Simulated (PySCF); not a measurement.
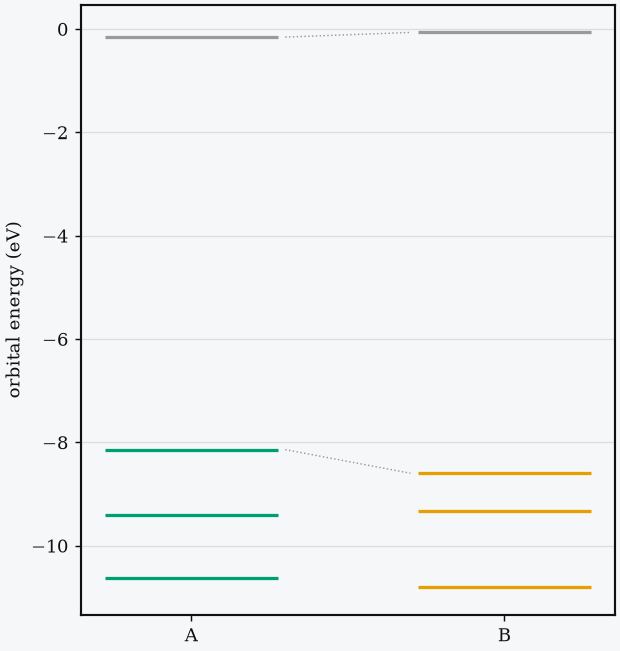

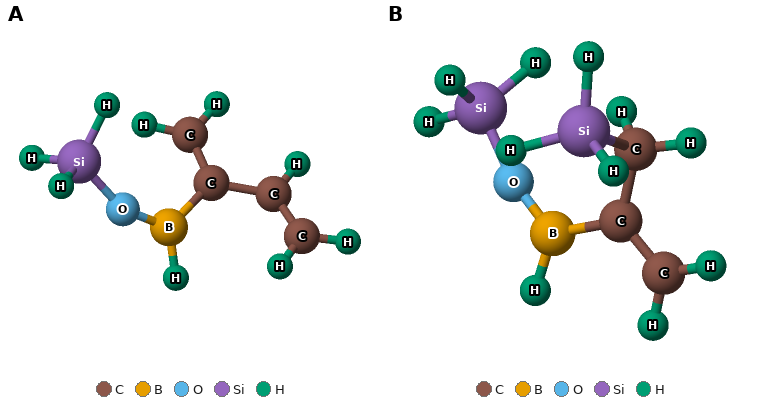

Related molecules: A is C₄H₉BOSi, SMILES C=CC(=C)BO[SiH3]; B is C₃H₁₁BOSi₂, SMILES C=C(BO[SiH3])C[SiH3]. Frontier orbital energies, CAM-B3LYP/def2-SVPD in PySCF 2.14.0, at a GFN2-xTB geometry (no frequency check); drawn are at most three filled levels and, in grey, the LUMO with any level within 0.03 eV of it; dotted lines join the HOMOs and the LUMOs.

What does the change do to the frontier levels?

Answer. From A to B the HOMO falls by 0.46 eV and the LUMO rises by 0.09 eV, so the separation goes from 7.98 to 8.53 eV.

Caveats, for all or some of the runs: one conformer of a flexible molecule; the tight-binding geometry is rougher than a DFT one and adds to the error.

Timing: of two timed runs behind this (TDDFT CAM-B3LYP/def2-SVPD; inputs of 16 to 18 atoms), the shorter took 82 s of wall time and the longer 1.9 min, on one thread of Arm Neoverse N1. The hosts were shared, so the times are rough.
